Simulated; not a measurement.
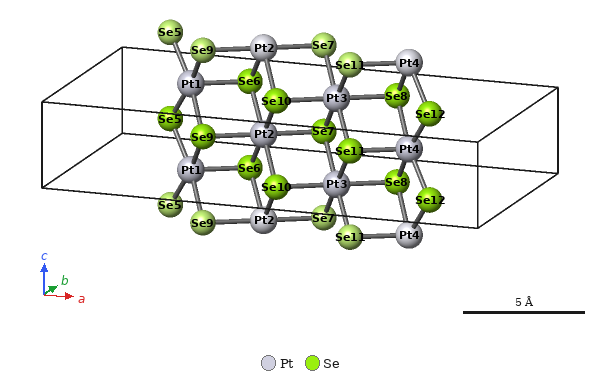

**Figure 1.** The structure (ball-and-stick view of the cell of the calculation, with the vacuum cut short, seen slightly off an axis; neighbours outside the cell are drawn fainter; atoms are numbered from 1 in the order of the input). Near neighbours in the crystal (not all of them lie inside the picture): Pt has 5 Se at 2.44 to 2.52 Å; Pt has 6 Se at 2.51 to 2.55 Å; Se has 2 Pt at 2.44 Å; Se has 3 Pt at 2.48 to 2.55 Å.

**Run report: PtSe₂, single-point calculation (part 1 of 2)**

PtSe₂ (12 atoms in the cell), computed with DFT, PBE, plane waves, PAW, spin-polarised.

Figures and captions count atoms from 1; the log counts them from 0 in places.

## Input
```yaml
crystal:
  lattice:
    - [20.9, 0.0, 0.0]
    - [0.0, 11.9, 0.0]
    - [0.0, 0.0, 3.7032837131]
  atoms:
    - { symbol: Pt, position: [0.2659694442, 0.512498743, 0.0] }
    - { symbol: Pt, position: [0.4220762964, 0.5033528837, 0.5] }
    - { symbol: Pt, position: [0.5779237036, 0.4966471163, 1.0] }
    - { symbol: Pt, position: [0.7340305558, 0.487501257, 0.5] }
    - { symbol: Se, position: [0.2054460244, 0.5937888503, 0.5], spin: 1.0 }
    - { symbol: Se, position: [0.3702536216, 0.6121071925, 0.0] }
    - { symbol: Se, position: [0.5273699504, 0.6100957146, 0.5] }
    - { symbol: Se, position: [0.6844558366, 0.6015585115, 1.0] }
    - { symbol: Se, position: [0.3155441634, 0.3984414885, 0.5] }
    - { symbol: Se, position: [0.4726300496, 0.3899042854, 1.0] }
    - { symbol: Se, position: [0.6297463784, 0.3878928075, 0.5] }
    - { symbol: Se, position: [0.7945539756, 0.4062111497, 1.0], spin: 1.0 }
basis:
  xc_grid: 2
kpoints:
  mp_grid: { grid: [1, 1, 14] }
hamiltonian:
  xc: pbe
scf:
  occupations: { method: gaussian, width: 0.05 }
  lower_state_search: "off"
output:
  forces: true
  eigenvalues: true
  stress: true
magnetization:
  spin_polarized: true
accuracy: low
```

Hardware: 4 threads of Intel Xeon (Granite Rapids), 192 GiB of memory available, shared host.

Command:
```bash
dft run input.yaml --threads 4 --pin off --max-ram 11264MiB --backend cpu --events-out ev --progress --plain --runs-dir out
```

## Output
```
Engine: dft, x86_64-unknown-linux-gnu
Pseudopotentials: kind: paw
Pseudopotential: Pt, paw, valence charge 18, recommended cutoff 420 eV (normal), Pt.paw
Pseudopotential: Se, paw, valence charge 16, recommended cutoff 420 eV (normal), Se.paw
Functional definition: PBE
  parameter kappa = 0.804
  parameter beta = 0.06672455060314922
  exchange = pbe_x(kappa = kappa, mu = beta*pi^2/3)
  correlation = pbe_c(beta = beta)
Crystal: 12 atoms, lattice volume = 921.044 Å³
Basis set: ecut = 420 eV, 17995 PW (Γ), exchange–correlation on 288×160×50 points (8 copies of the dense FFT grid, shifted against one another)
Bands: 122, of which v1, the nominal top of the filled ones, is band 100 counted from 1 (99 counted from 0)
Symmetry: 4 space group operations
Space group: P21/m (ITA 11), of the structure as read, at distance tolerance 9.7e-5 Å
Magnetic group: BNS 11.50 (UNI 57), of the structure as read, at distance tolerance 9.7e-5 Å
k-points: 8 of 14
Non-local potential: Pt, projectors of the file, l = 0: 3, l = 1: 2, l = 2: 2, l = 3: 1
Non-local potential: Se, projectors of the file, l = 0: 2, l = 1: 2, l = 2: 3, l = 3: 1
PAW form: soft (Blöchl's): semilocal exchange-correlation on the pseudo side does not see the compensation charge
PAW one-centre angular grid: Pt, 590 points (default); XC on 64 Gauss nodes
PAW one-centre angular grid: Se, 590 points (default); XC on 64 Gauss nodes
Initial density: superposition of atomic densities (neutral atoms: chi_scale 0, normalization atom)
Starting moments: Σ|m| = 2 μB on 2 of 12 sites
Initial wavefunctions: pseudopotential atomic-orbital guess
Functional: x = pbe(κ = 0.804, μ = 0.2195149727645171), c = pbe(β = 0.06672455060314922)
SCF iter   1: F=—  HF=-93850.485463 eV  |F-HF|=—  |Δ(HF+E_count)|=         —  Δρ=2.86e-2 (↑2.85e-2 ↓2.86e-2)  dr2=2.10e1  dr2_m=2.86e0  M=0.000 μB ∫|m|=0.283 μB  β_m=0.30  ethr=3.10e-3  ⟨swp⟩=6.2  Hψ=7222  notcnv=0  defer=65
preconditioner: auto → Resta (q_TF=auto, 2.115 Å⁻¹)  ε∞=2.6  [insulator: Δε(μ)=0.534 eV  Ē_g=9.159 eV  σ=0.050 eV  W_gap=1.00  n_scr=152 (ndim 8)  ℏωp=11.5 eV  f_vac=0.666  D(μ)=0.00/eV (n_scr^D=0)  ε∞_Penn≈2.6  vacuum switching on, ρ_ref=6.1e-3 e/Å³]
spin=Collinear: Resta preconditioning applied to the charge; magnetization (m = ρ↑ − ρ↓) channel mixes plain (no charge-response kernel on spin).
SCF iter   2: F=—  HF=-93847.478229 eV  |F-HF|=—  |Δ(HF+E_count)|=    3.01e0  Δρ=1.56e-2 (↑1.56e-2 ↓1.51e-2)  dr2=3.65e0  dr2_m=1.40e0  M=0.008 μB ∫|m|=0.436 μB  β_m=0.30  ethr=3.10e-3  ⟨swp⟩=3.0  Hψ=3199  notcnv=0  defer=224
SCF iter   3: F=—  HF=-93847.480107 eV  |F-HF|=—  |Δ(HF+E_count)|=   1.88e-3  Δρ=1.16e-2 (↑1.13e-2 ↓1.16e-2)  dr2=2.68e0  dr2_m=6.94e-1  M=0.000 μB ∫|m|=0.261 μB  β_m=0.30  ethr=1.83e-3  ⟨swp⟩=2.1  Hψ=2359  notcnv=0  defer=224
SCF iter   4: F=—  HF=-93847.297246 eV  |F-HF|=—  |Δ(HF+E_count)|=   1.83e-1  Δρ=7.93e-3 (↑7.93e-3 ↓7.82e-3)  dr2=4.77e-1  dr2_m=3.40e-1  M=0.059 μB ∫|m|=0.395 μB  β_m=0.30  ethr=1.34e-3  ⟨swp⟩=2.0  Hψ=2026  notcnv=0  defer=224
SCF iter   5: F=—  HF=-93847.271596 eV  |F-HF|=—  |Δ(HF+E_count)|=   2.57e-2  Δρ=4.57e-3 (↑4.54e-3 ↓4.57e-3)  dr2=7.99e-2  dr2_m=1.67e-1  M=0.050 μB ∫|m|=0.396 μB  β_m=0.30  ethr=2.38e-4  ⟨swp⟩=2.0  Hψ=2816  notcnv=0  defer=224
SCF iter   6: F=—  HF=-93847.275227 eV  |F-HF|=—  |Δ(HF+E_count)|=   3.63e-3  Δρ=3.16e-3 (↑3.14e-3 ↓3.16e-3)  dr2=6.08e-3  dr2_m=8.27e-2  M=0.036 μB ∫|m|=0.374 μB  β_m=0.30  ethr=4.00e-5  ⟨swp⟩=1.9  Hψ=1991  notcnv=0  defer=224
SCF iter   7: F=—  HF=-93847.281315 eV  |F-HF|=—  |Δ(HF+E_count)|=   6.09e-3  Δρ=2.21e-3 (↑2.21e-3 ↓2.21e-3)  dr2=3.64e-3  dr2_m=4.08e-2  M=0.027 μB ∫|m|=0.360 μB  β_m=0.30  ethr=3.04e-6  ⟨swp⟩=2.4  Hψ=2956  notcnv=0  defer=224
SCF iter   8: F=—  HF=-93847.284330 eV  |F-HF|=—  |Δ(HF+E_count)|=   3.01e-3  Δρ=1.55e-3 (↑1.55e-3 ↓1.55e-3)  dr2=6.25e-4  dr2_m=2.02e-2  M=0.027 μB ∫|m|=0.365 μB  β_m=0.30  ethr=1.82e-6  ⟨swp⟩=2.0  Hψ=1941  notcnv=0  defer=224
Mixer restart at iter 8: flushing history
spin-set hold released at iteration 8 (site moments contracting): the magnetisation degrees of freedom join the quasi-Newton model from the next iteration; the mixer history was flushed
SCF iter   9: F=—  HF=-93847.285826 eV  |F-HF|=—  |Δ(HF+E_count)|=   1.50e-3  Δρ=1.09e-3 (↑1.09e-3 ↓1.09e-3)  dr2=1.02e-3  dr2_m=9.98e-3  M=0.022 μB ∫|m|=0.357 μB  β_m=0.65  ethr=3.12e-7  ⟨swp⟩=2.0  Hψ=2190  notcnv=0  defer=224
SCF iter  10: F=—  HF=-93847.306239 eV  |F-HF|=—  |Δ(HF+E_count)|=   2.04e-2  Δρ=1.19e-3 (↑1.14e-3 ↓1.19e-3)  dr2=2.87e-1  dr2_m=8.56e-5  M=0.016 μB ∫|m|=0.362 μB  β_m=0.39  ethr=3.12e-7  ⟨swp⟩=3.0  Hψ=3986  notcnv=0  defer=224  recentre
SCF iter  11: F=—  HF=-93847.287409 eV  |F-HF|=—  |Δ(HF+E_count)|=   1.88e-2  Δρ=5.25e-5 (↑5.25e-5 ↓4.81e-5)  dr2=2.89e-5  dr2_m=1.96e-5  M=0.017 μB ∫|m|=0.353 μB  β_m=0.47  ethr=3.12e-7  ⟨swp⟩=3.0  Hψ=3983  notcnv=0  defer=224
SCF iter  12: F=—  HF=-93847.287234 eV  |F-HF|=—  |Δ(HF+E_count)|=   1.75e-4  Δρ=3.50e-5 (↑3.50e-5 ↓3.47e-5)  dr2=1.40e-5  dr2_m=9.00e-6  M=0.016 μB ∫|m|=0.356 μB  β_m=0.61  ethr=1.44e-8  ⟨swp⟩=2.0  Hψ=2677  notcnv=0  defer=224
SCF iter  13: F=—  HF=-93847.287250 eV  |F-HF|=—  |Δ(HF+E_count)|=   1.59e-5  Δρ=3.05e-5 (↑2.49e-5 ↓3.05e-5)  dr2=2.95e-5  dr2_m=4.31e-6  M=0.016 μB ∫|m|=0.360 μB  β_m=0.58  ethr=7.01e-9  ⟨swp⟩=2.0  Hψ=2431  notcnv=0  defer=224
SCF iter  14: F=—  HF=-93847.287257 eV  |F-HF|=—  |Δ(HF+E_count)|=   7.68e-6  Δρ=1.83e-5 (↑1.35e-5 ↓1.83e-5)  dr2=1.15e-6  dr2_m=2.09e-6  M=0.015 μB ∫|m|=0.365 μB  β_m=0.79  ethr=7.01e-9  ⟨swp⟩=2.0  Hψ=2436  notcnv=0  defer=224
SCF iter  15: F=—  HF=-93847.287264 eV  |F-HF|=—  |Δ(HF+E_count)|=   6.92e-6  Δρ=1.69e-5 (↑1.35e-5 ↓1.69e-5)  dr2=4.16e-6  dr2_m=1.57e-6  M=0.015 μB ∫|m|=0.372 μB  β_m=0.79  ethr=5.76e-10  ⟨swp⟩=3.0  Hψ=3460  notcnv=0  defer=224
SCF iter  16: F=—  HF=-93847.287274 eV  |F-HF|=—  |Δ(HF+E_count)|=   9.45e-6  Δρ=1.12e-5 (↑1.03e-5 ↓1.12e-5)  dr2=1.69e-6  dr2_m=8.05e-7  M=0.014 μB ∫|m|=0.386 μB  β_m=0.75  ethr=5.76e-10  ⟨swp⟩=3.0  Hψ=3922  notcnv=0  defer=224
SCF iter  17: F=—  HF=-93847.287280 eV  |F-HF|=—  |Δ(HF+E_count)|=   6.31e-6  Δρ=6.20e-6 (↑4.68e-6 ↓6.20e-6)  dr2=2.45e-7  dr2_m=2.31e-7  M=0.014 μB ∫|m|=0.402 μB  β_m=0.81  ethr=5.76e-10  ⟨swp⟩=3.0  Hψ=3910  notcnv=0  defer=224
SCF iter  18: F=—  HF=-93847.287282 eV  |F-HF|=—  |Δ(HF+E_count)|=   1.57e-6  Δρ=3.10e-6 (↑3.10e-6 ↓2.46e-6)  dr2=6.25e-7  dr2_m=3.02e-8  M=0.014 μB ∫|m|=0.411 μB  β_m=0.74  ethr=5.00e-11  ⟨swp⟩=16.5  Hψ=10729  notcnv=0
SCF iter  19: F=—  HF=-93847.287282 eV  |F-HF|=—  |Δ(HF+E_count)|=   8.29e-8  Δρ=1.50e-6 (↑1.50e-6 ↓1.17e-6)  dr2=1.21e-7  dr2_m=7.99e-9  M=0.014 μB ∫|m|=0.413 μB  β_m=0.64  ethr=1.22e-10  ⟨swp⟩=2.0  Hψ=2436  notcnv=0
SCF iter  20: F=—  HF=-93847.287282 eV  |F-HF|=—  |Δ(HF+E_count)|=   6.51e-8  Δρ=3.06e-6 (↑1.47e-6 ↓3.06e-6)  dr2=1.02e-6  dr2_m=7.92e-9  M=0.014 μB ∫|m|=0.413 μB  β_m=0.41  ethr=5.00e-11  ⟨swp⟩=6.0  Hψ=6527  notcnv=0  recentre
iter 21 did not close the SCF: its close was put off for a magnetic moment that had not settled (scf_convergence_deferred on its scf_iter line)
SCF iter  21: F=-93847.287282 eV  HF=-93847.287282 eV  |F-HF|=3.05e-8  |Δ(HF+E_count)|=   4.97e-8  Δρ=8.38e-7 (↑8.38e-7 ↓6.42e-7)  dr2=3.56e-8  dr2_m=2.85e-9  M=0.014 μB ∫|m|=0.414 μB  β_m=0.58  ethr=5.00e-11  ⟨swp⟩=4.0  Hψ=6828  notcnv=0
iter 22 did not close the SCF: its close was put off for a magnetic moment that had not settled (scf_convergence_deferred on its scf_iter line)
SCF iter  22: F=-93847.287282 eV  HF=-93847.287282 eV  |F-HF|=2.12e-9  |Δ(HF+E_count)|=   8.98e-9  Δρ=2.96e-7 (↑2.45e-7 ↓2.96e-7)  dr2=2.79e-9  dr2_m=4.11e-10  M=0.014 μB ∫|m|=0.414 μB  β_m=0.61  ethr=1.78e-11  ⟨swp⟩=3.0  Hψ=6495  notcnv=0
SCF iter  23: F=-93847.287282 eV  HF=-93847.287282 eV  |F-HF|=1.16e-10  |Δ(HF+E_count)|=  9.31e-10  Δρ=9.47e-8 (↑9.26e-8 ↓9.47e-8)  dr2=1.13e-10  dr2_m=6.17e-11  M=0.014 μB ∫|m|=0.414 μB  ethr=1.40e-12  ⟨swp⟩=2.2  Hψ=5213  notcnv=0
SCF 1 converged in 23 iterations: F = -93847.287282 eV  dr2 = 1.13e-10
  greatest PAW one-centre occupation: 1.000 electrons in one spin orbital (limit 2), on the Pt atom at site 2 (counted from 0), in its partial waves of l = 0
```

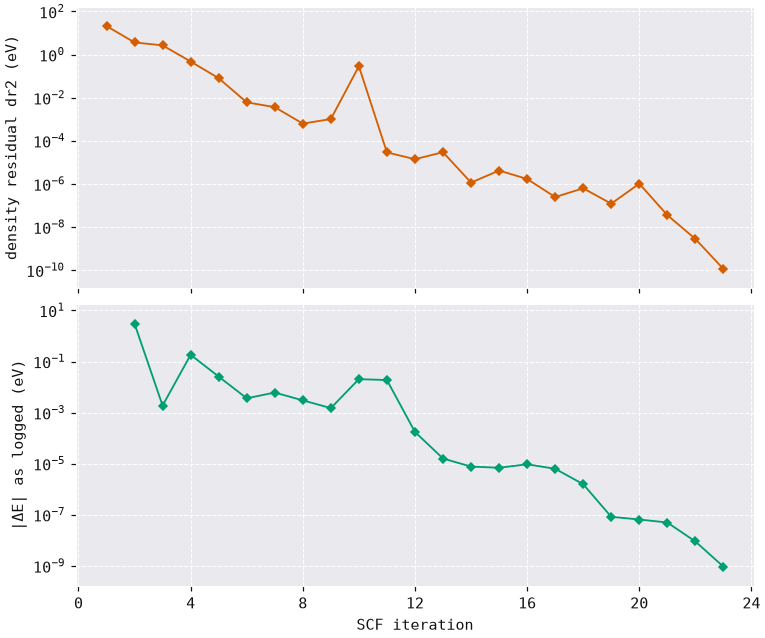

**Figure 2.** Convergence of the self-consistent field: density residual dr2 and size of the energy change against the SCF iteration. The residual falls unevenly and jumps up by a factor of two or more 5 times on the way down.

```
SCF converged after 23 iterations
Magnetization: 0.0136 μB (100.0068 up, 99.9932 down)
Absolute magnetization: 0.4070 μB (∫|ρ↑−ρ↓|, with the PAW one-centre terms)
Spin contamination: 0.0659 ħ² per cell (⟨S²⟩ above its minimum at these occupations)
Per-site moments (μB) at R_I (Å): [(-0.00848098436625718, 1.00741417383346), (-0.004074083104311266, 1.033439057985013), (-0.0040740831043111275, 1.0334390579850132), (-0.008480984366257197, 1.0074141738334597), (0.04805950908424702, 1.00741417383346), (-0.024003388805035518, 1.0234177215664033), (-0.0003111930489714463, 1.0409009395036377), (-0.006186493974231683, 1.0390020556216686), (-0.006186493974231817, 1.0390020556216688), (-0.00031119304897166475, 1.0409009395036377), (-0.02400338880503532, 1.0234177215664029), (0.04805950908424702, 1.0074141738334597)]
Free energy (F): -93847.287282 eV
Harris-Foulkes:  -93847.287282 eV  (|F-HF|=1.16e-10)
Internal energy: -93847.285230 eV  (E = F + TS)
E sigma→0 (E₀):  -93847.286256 eV
Entropy (-TS):   -0.002052 eV (-0.171 meV/atom)
Fermi energy:    -0.565121 eV
```

Run time: the run behind this (12 atoms in its input) took 47 s on 4 threads of Intel Xeon 6975P-C (Granite Rapids). The machine was shared, so the time is rough. The program was a development build.
